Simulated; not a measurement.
# Run report: Ga2O3, single-point calculation

Ga2O3 (P-3m1, 5 atoms in the cell), computed with DFT, PBE, plane waves, PAW, no spin polarisation.

Figures and captions count atoms from 1; the log counts them from 0 in places.

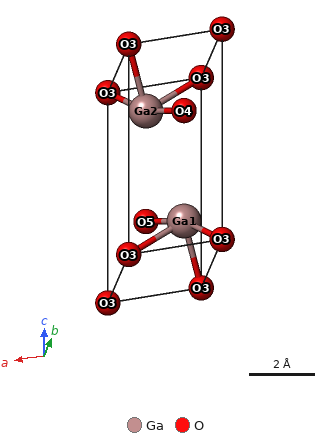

The structure as given in the input (ball-and-stick view of the cell of the calculation, seen at an oblique angle; atoms are numbered from 1 in the order of the input).

**The input**
```yaml
crystal:
  lattice:
    - [3.0246467642, 0.0, 0.0]
    - [-1.5123233821, 2.6194209353, 0.0]
    - [0.0, 0.0, 7.519440634]
  atoms:
    - { symbol: Ga, position: [0.3333333333, 0.6666666667, 0.1882836614] }
    - { symbol: Ga, position: [0.6666666667, 0.3333333333, 0.8117163386] }
    - { symbol: O, position: [0.0, 0.0, 0.0] }
    - { symbol: O, position: [0.3333333333, 0.6666666667, 0.7134511736] }
    - { symbol: O, position: [0.6666666667, 0.3333333333, 0.2865488264] }
kpoints:
  mp_grid: { grid: [11, 11, 7] }
  band_path:
    path:
      - [0.0, 0.0, 0.0]
      - [0.5, 0.0, 0.0]
      - [0.3333333333, 0.3333333333, 0.0]
      - [0.0, 0.0, 0.0]
      - [0.0, 0.0, 0.5]
      - [0.5, 0.0, 0.5]
      - [0.3333333333, 0.3333333333, 0.5]
      - [0.0, 0.0, 0.5]
      - [0.5, 0.0, 0.5]
    npoints: 14
scf:
  occupations: { method: fermi_dirac, width: 0.08 }
hamiltonian:
  xc: pbe
  pseudopotentials: { kind: paw }
output:
  forces: true
  stress: true
  eigenvalues: true
  efg: { contact_densities: true }
  populations: true
  write_density: true
  write_potential: true
  elf: true
  volumetric_format: npy
basis:
  xc_grid: 4
```

Machine: 2 threads of Intel Xeon (Granite Rapids), 64 GiB of memory available, shared host.

Run as:
```bash
dft run input.yaml --threads 2 --pin off --max-ram 5120MiB --backend cpu --events-out ev --progress --plain --runs-dir out
```

**The program's output**
```
Engine: dft, x86_64-unknown-linux-gnu
Pseudopotentials: kind: paw
Pseudopotential: Ga, paw, valence charge 13, recommended cutoff 420 eV (normal), Ga.paw
Pseudopotential: O, paw, valence charge 6, recommended cutoff 420 eV (normal), O.paw
Functional definition: PBE
  parameter kappa = 0.804
  parameter beta = 0.06672455060314922
  exchange = pbe_x(kappa = kappa, mu = beta*pi^2/3)
  correlation = pbe_c(beta = beta)
Crystal: 5 atoms, lattice volume = 59.575 Å³
Basis set: ecut = 420 eV, 1189 PW (Γ), exchange–correlation on 96×96×216 points (64 copies of the dense FFT grid, shifted against one another)
Bands: 27, of which v1, the nominal top of the filled ones, is band 22 counted from 1 (21 counted from 0)
Symmetry: 12 space group operations
Space group: P-3m1 (ITA 164), of the structure as read, at distance tolerance 3.9e-5 Å
k-points: 94 of 847
Non-local potential: Ga, projectors of the file, l = 0: 2, l = 1: 2, l = 2: 3, l = 3: 1
Non-local potential: O, projectors of the file, l = 0: 2, l = 1: 2, l = 2: 1
PAW form: soft (Blöchl's): semilocal exchange-correlation on the pseudo side does not see the compensation charge
PAW one-centre angular grid: Ga, 590 points (default); XC on 64 Gauss nodes
PAW one-centre angular grid: O, 110 points (default); XC on 64 Gauss nodes
Initial density: superposition of atomic densities (neutral atoms: chi_scale 0, normalization atom), corrected by the library's trained network
Initial wavefunctions: pseudopotential atomic-orbital guess
Functional: x = pbe(κ = 0.804, μ = 0.2195149727645171), c = pbe(β = 0.06672455060314922)
SCF iter   1: F=—  HF=-9269.317561 eV  |F-HF|=—  |Δ(HF+E_count)|=         —  Δρ=5.76e-3  dr2=4.92e-2  ethr=1.77e-3  ⟨swp⟩=6.0  Hψ=10340  notcnv=0
preconditioner: auto → Resta (q_TF=auto, 2.594 Å⁻¹)  ε∞=4.4  [insulator: Δε(μ)=2.586 eV  Ē_g=17.350 eV  σ=0.080 eV  W_gap=1.00  n_scr=24 (ndim 8)  ℏωp=31.9 eV  f_vac=0.166  D(μ)=0.00/eV (n_scr^D=0)  ε∞_Penn≈4.4]
SCF iter   2: F=—  HF=-9269.307709 eV  |F-HF|=—  |Δ(HF+E_count)|=   9.85e-3  Δρ=3.59e-3  dr2=7.11e-3  ethr=1.12e-4  ⟨swp⟩=2.3  Hψ=4700  notcnv=0  defer=70
SCF iter   3: F=—  HF=-9269.306074 eV  |F-HF|=—  |Δ(HF+E_count)|=   1.64e-3  Δρ=1.07e-3  dr2=2.82e-3  ethr=1.62e-5  ⟨swp⟩=2.0  Hψ=3317  notcnv=0  defer=70
SCF iter   4: F=—  HF=-9269.305294 eV  |F-HF|=—  |Δ(HF+E_count)|=   7.79e-4  Δρ=4.40e-4  dr2=7.72e-5  ethr=6.42e-6  ⟨swp⟩=3.0  Hψ=4391  notcnv=0  defer=70
SCF iter   5: F=—  HF=-9269.305281 eV  |F-HF|=—  |Δ(HF+E_count)|=   1.37e-5  Δρ=1.96e-4  dr2=1.90e-5  ethr=1.76e-7  ⟨swp⟩=2.0  Hψ=4353  notcnv=0  defer=71
SCF iter   6: F=—  HF=-9269.305278 eV  |F-HF|=—  |Δ(HF+E_count)|=   2.40e-6  Δρ=3.72e-5  dr2=7.73e-7  ethr=4.33e-8  ⟨swp⟩=2.0  Hψ=3300  notcnv=0  defer=71
SCF iter   7: F=—  HF=-9269.305279 eV  |F-HF|=—  |Δ(HF+E_count)|=   9.37e-7  Δρ=2.02e-5  dr2=1.76e-7  ethr=2.27e-10  ⟨swp⟩=14.6  Hψ=24815  notcnv=0
SCF iter   8: F=-9269.305279 eV  HF=-9269.305279 eV  |F-HF|=1.48e-8  |Δ(HF+E_count)|=   1.01e-7  Δρ=5.33e-6  dr2=2.20e-8  ethr=2.27e-10  ⟨swp⟩=10.0  Hψ=19738  notcnv=0
SCF 1 converged in 8 iterations: F = -9269.305279 eV  dr2 = 2.20e-8
  Residual-converged pass: ⟨swp⟩=1.0  Hψ=2914  notcnv=0  max |occ|·‖R‖ = 7.0e-9 eV (tolerance 1.0e-8 eV)  dr2=2.20e-8  dr2_onsite=3.91e-9  max |Δocc| = 2.1e-16
  greatest PAW one-centre occupation: 0.997 electrons in one spin orbital (limit 2), on the Ga atom at site 1 (counted from 0), in its partial waves of l = 2
NSCF: frozen V_eff on 113 k-points
SCF converged after 8 iterations
Free energy (F): -9269.305279 eV
Harris-Foulkes:  -9269.305279 eV  (|F-HF|=1.48e-8)
Internal energy: -9269.305279 eV  (E = F + TS)
E sigma→0 (E₀):  -9269.305279 eV
Entropy (-TS):   -0.000000 eV (-0.000 meV/atom)
Fermi energy:    7.458495 eV
--- Per-component energies (eV) ---
  E_band       = -134.708689
  E_kinetic    = 756.519023
  E_local      = -5879.231095  (includes V_loc(G=0)·N_el)
  E_nonlocal   = 1009.546443
  E_hartree    = 2666.697958
  E_xc         = -355.587319
  E_vxc        = -394.171873  (∫ρ·V_xc dr)
  E_paw        = -4470.212040  (= ΣΔE_a)
  E_vpaw       = -960.776714  (= ΣTr[D̂ρ^β])
  E_aug_tail   = 0.007128  (compensation charges beyond the density's cutoff)
  E_ewald      = -2997.045375
  E_smearing   = -0.000000  (= −TS)
  E_closure    = 0.000000  (closes the sum)
  Σ components = -9269.305279   (vs F -9269.305279, Δ=0.00e0)
--- Forces (eV/Å), atoms counted from 1 ---
  atom   1  Ga     0.00000000     0.00000000     0.00060904
  atom   2  Ga     0.00000000    -0.00000000    -0.00060904
  atom   3  O     -0.00000000    -0.00000000     0.00000000
  atom   4  O      0.00000000     0.00000000     0.00018134
  atom   5  O      0.00000000    -0.00000000    -0.00018134
  max |Σ_I F_I| component: 3.70e-17 eV/Å
--- Stress (GPa, compression-positive) ---
       -0.011080       0.000000      -0.000000
       -0.000000      -0.011080      -0.000000
        0.000000      -0.000000       0.040282
  P = ⅓ Tr σ = 0.0060 GPa (0.060 kbar)
--- PAW observables at the nuclei: V_zz in 10²¹ V/m², potentials from the cell's mean, atoms counted from 1 ---
  atom   1  Ga V_zz =    +9.093587   η = 0.0000   by run symmetry: allowed
            electrostatic potential = -4130.992415 V   contact ρ = 187387.224975 e/Å³
  atom   2  Ga V_zz =    +9.093587   η = 0.0000   by run symmetry: allowed
            electrostatic potential = -4130.992415 V   contact ρ = 187387.224975 e/Å³
  atom   3  O  V_zz =    -1.045439   η = 0.0000   by run symmetry: allowed
            electrostatic potential = -622.982138 V   contact ρ = 2159.058527 e/Å³
  atom   4  O  V_zz =    -6.910463   η = 0.0000   by run symmetry: allowed
            electrostatic potential = -623.117069 V   contact ρ = 2157.480888 e/Å³
  atom   5  O  V_zz =    -6.910463   η = 0.0000   by run symmetry: allowed
            electrostatic potential = -623.117069 V   contact ρ = 2157.480888 e/Å³
--- Band table (eV; the first three rows and the last of 94) ---
  k-point 0: bands = ["-12.4716", "-11.8081", "-10.5093", "-6.9024", "-6.9024", "-6.8606", "-6.8606", "-6.6315", "-6.6076", "-6.5983", "-6.5983", "-6.5667", "-6.5667", "1.0408", "3.3874", "5.1690", "5.1690", "5.1779", "5.1779", "5.3942", "5.3942", "5.9745", "8.5627", "11.3776", "12.5309", "16.9544", "17.2095"]
  k-point 1: bands = ["-12.4676", "-11.8156", "-10.5050", "-6.9024", "-6.9024", "-6.8606", "-6.8606", "-6.6304", "-6.6087", "-6.5983", "-6.5983", "-6.5667", "-6.5667", "1.0219", "3.4533", "5.1647", "5.1647", "5.1834", "5.1834", "5.3941", "5.3941", "5.8676", "8.6747", "11.2902", "12.5611", "16.6666", "17.6008"]
  k-point 2: bands = ["-12.4585", "-11.8327", "-10.4957", "-6.9024", "-6.9024", "-6.8604", "-6.8604", "-6.6274", "-6.6116", "-6.5982", "-6.5982", "-6.5667", "-6.5667", "0.9809", "3.6135", "5.1594", "5.1594", "5.1901", "5.1901", "5.3934", "5.3934", "5.6286", "8.9272", "11.0876", "12.6184", "16.4052", "18.1279"]
  k-point 93: bands = ["-11.1437", "-11.1421", "-10.4959", "-6.8019", "-6.7193", "-6.6916", "-6.6452", "-6.6214", "-6.5728", "-6.5618", "-6.4105", "-5.8325", "-5.7989", "0.2194", "0.5106", "1.3585", "2.5632", "2.6957", "3.3493", "5.1530", "5.1654", "5.5579", "12.3712", "13.1005", "15.8324", "16.9788", "17.2555"]
--- Löwdin populations: 5 sites ---
  site symbol       q [e]
     0     Ga     11.9722
     1     Ga     11.9722
     2      O      6.6655
     3      O      6.6202
     4      O      6.6202
  spilling = 0.003403 (of n_electrons = 44.000000)
```

**File populations.tsv**
```
# site	symbol	l	j	q
# orbitals = lowdin
# n_electrons = 44.000000
# spilling = 0.003403
0	Ga	0_4S	-	0.749626
0	Ga	1_4P	-	1.233125
0	Ga	2_3D	-	9.989412
1	Ga	0_4S	-	0.749626
1	Ga	1_4P	-	1.233125
1	Ga	2_3D	-	9.989412
2	O	0_2S	-	1.739885
2	O	1_2P	-	4.925572
3	O	0_2S	-	1.666234
3	O	1_2P	-	4.954015
4	O	0_2S	-	1.666234
4	O	1_2P	-	4.954015
```

**File rho_z.tsv**
```
# z_ang	rho[e/angstrom^3]
# format = dft-planar-average/11
# lattice	3.024646764	0.000000000	0.000000000
# lattice	-1.512323382	2.619420935	0.000000000
# lattice	0.000000000	0.000000000	7.519440634
# sites	5
# site	31	0.000000000	1.746280624	1.415787814
# site	31	1.512323382	0.873140312	6.103652820
# site	8	0.000000000	0.000000000	0.000000000
# site	8	0.000000000	1.746280624	5.364753745
# site	8	1.512323382	0.873140312	2.154686889
0.000000	9.131156e-1
0.139249	8.612975e-1
0.278498	7.218877e-1
0.417747	5.490279e-1
0.556996	4.124076e-1
0.696245	3.519666e-1
0.835493	3.844245e-1
0.974742	5.797397e-1
1.113991	1.068096e0
1.253240	1.810963e0
1.392489	2.330222e0
1.531738	2.168601e0
1.670987	1.603503e0
1.810236	1.197392e0
1.949485	1.066507e0
2.088734	1.031250e0
2.227982	9.612272e-1
2.367231	8.144792e-1
2.506480	6.031686e-1
2.645729	3.908338e-1
2.784978	2.352732e-1
2.924227	1.395855e-1
3.063476	8.264991e-2
3.202725	4.951027e-2
3.341974	3.036320e-2
3.481223	1.961420e-2
3.620471	1.430402e-2
3.759720	1.266185e-2
3.898969	1.430402e-2
4.038218	1.961420e-2
4.177467	3.036320e-2
4.316716	4.951027e-2
4.455965	8.264991e-2
4.595214	1.395855e-1
4.734463	2.352732e-1
4.873712	3.908338e-1
5.012960	6.031686e-1
5.152209	8.144792e-1
5.291458	9.612272e-1
5.430707	1.031250e0
5.569956	1.066507e0
5.709205	1.197392e0
5.848454	1.603503e0
5.987703	2.168601e0
6.126952	2.330222e0
6.266201	1.810963e0
6.405449	1.068096e0
6.544698	5.797397e-1
6.683947	3.844245e-1
6.823196	3.519666e-1
6.962445	4.124076e-1
7.101694	5.490279e-1
7.240943	7.218877e-1
7.380192	8.612975e-1
```

**File v_z.tsv**
```
# z_ang	v_es[eV]	v_tot[eV]
# format = dft-planar-average/11
# xc	pbe
# density_cutoff_ev	1680
# datasets	Ga=:simpson_from_first_knot:soft	O=:simpson_from_first_knot:soft
# lattice	3.024646764	0.000000000	0.000000000
# lattice	-1.512323382	2.619420935	0.000000000
# lattice	0.000000000	0.000000000	7.519440634
# sites	5
# site	31	0.000000000	1.746280624	1.415787814
# site	31	1.512323382	0.873140312	6.103652820
# site	8	0.000000000	0.000000000	0.000000000
# site	8	0.000000000	1.746280624	5.364753745
# site	8	1.512323382	0.873140312	2.154686889
0.000000	2.242456e0	-9.667945e0
0.139249	2.546900e0	-9.264638e0
0.278498	3.351303e0	-8.171995e0
0.417747	4.192044e0	-6.952391e0
0.556996	4.694066e0	-6.068192e0
0.696245	4.338685e0	-6.189726e0
0.835493	2.997342e0	-7.632550e0
0.974742	1.660415e0	-9.398536e0
1.113991	6.975232e-1	-1.091164e1
1.253240	9.058275e-3	-1.215885e1
1.392489	-3.927675e-1	-1.312090e1
1.531738	-1.255483e0	-1.451925e1
1.670987	-2.628127e0	-1.629451e1
1.810236	-3.557259e0	-1.735169e1
1.949485	-3.716852e0	-1.733889e1
2.088734	-2.770820e0	-1.596595e1
2.227982	-6.375654e-1	-1.322626e1
2.367231	2.221270e0	-9.537752e0
2.506480	5.197995e0	-5.550928e0
2.645729	8.110290e0	-1.461750e0
2.784978	1.079116e1	2.475203e0
2.924227	1.236609e1	5.253771e0
3.063476	1.301744e1	6.919495e0
3.202725	1.346222e1	8.208508e0
3.341974	1.370206e1	9.214699e0
3.481223	1.385803e1	9.974270e0
3.620471	1.392135e1	1.059382e1
3.759720	1.395419e1	1.091948e1
3.898969	1.392135e1	1.059382e1
4.038218	1.385803e1	9.974270e0
4.177467	1.370206e1	9.214699e0
4.316716	1.346222e1	8.208508e0
4.455965	1.301744e1	6.919495e0
4.595214	1.236609e1	5.253771e0
4.734463	1.079116e1	2.475203e0
4.873712	8.110290e0	-1.461750e0
5.012960	5.197995e0	-5.550928e0
5.152209	2.221270e0	-9.537752e0
5.291458	-6.375654e-1	-1.322626e1
5.430707	-2.770820e0	-1.596595e1
5.569956	-3.716852e0	-1.733889e1
5.709205	-3.557259e0	-1.735169e1
5.848454	-2.628127e0	-1.629451e1
5.987703	-1.255483e0	-1.451925e1
6.126952	-3.927675e-1	-1.312090e1
6.266201	9.058275e-3	-1.215885e1
6.405449	6.975232e-1	-1.091164e1
6.544698	1.660415e0	-9.398536e0
6.683947	2.997342e0	-7.632550e0
6.823196	4.338685e0	-6.189726e0
6.962445	4.694066e0	-6.068192e0
7.101694	4.192044e0	-6.952391e0
7.240943	3.351303e0	-8.171995e0
7.380192	2.546900e0	-9.264638e0
```

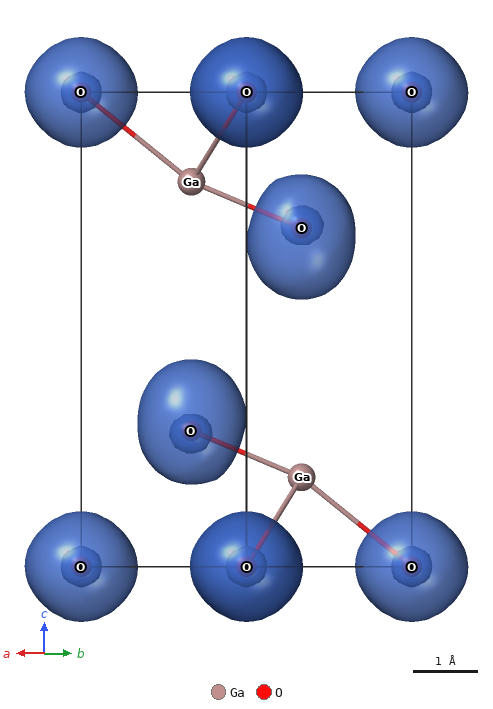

Isosurface of the ELF at 0.65 (blue), seen along [110]. Only the valence region is drawn (cores and ρ < 0.01 e/Å³ removed). Sticks mark near contacts. The outline is the cell set on symmetry axes. Profiles from the grid: Ga–O (1.90 Å): the ELF is about 0.40 at the midpoint. In a PAW calculation such maps are meaningful between the atoms, not at the nuclei.

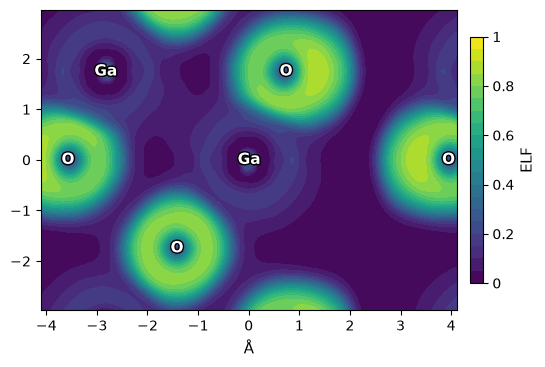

Electron localisation function on the (110) plane of the conventional cell. The plane passes through Ga and O nuclei. Ga–O (1.90 Å): the ELF is about 0.40 at the midpoint.

**Summary**

```json
{"quantity": "outcome", "value": "converged"}
{"quantity": "space group (tolerance 0.01 Å)", "value": "P-3m1 (164)"}
{"quantity": "electrons treated", "value": "44"}
{"quantity": "free energy", "value": "−9269.3053 eV"}
{"quantity": "Fermi energy", "value": "7.458 eV"}
{"quantity": "pressure", "value": "0.01 GPa"}
{"quantity": "largest force (length of the vector)", "value": "0.001 eV/Å"}
{"quantity": "wall time", "value": "5.8 s (CPU time 11 s)"}
{"quantity": "peak memory", "value": "0.58 GiB"}
```

Settings chosen away from the usual ones: basis.xc_grid = 4.
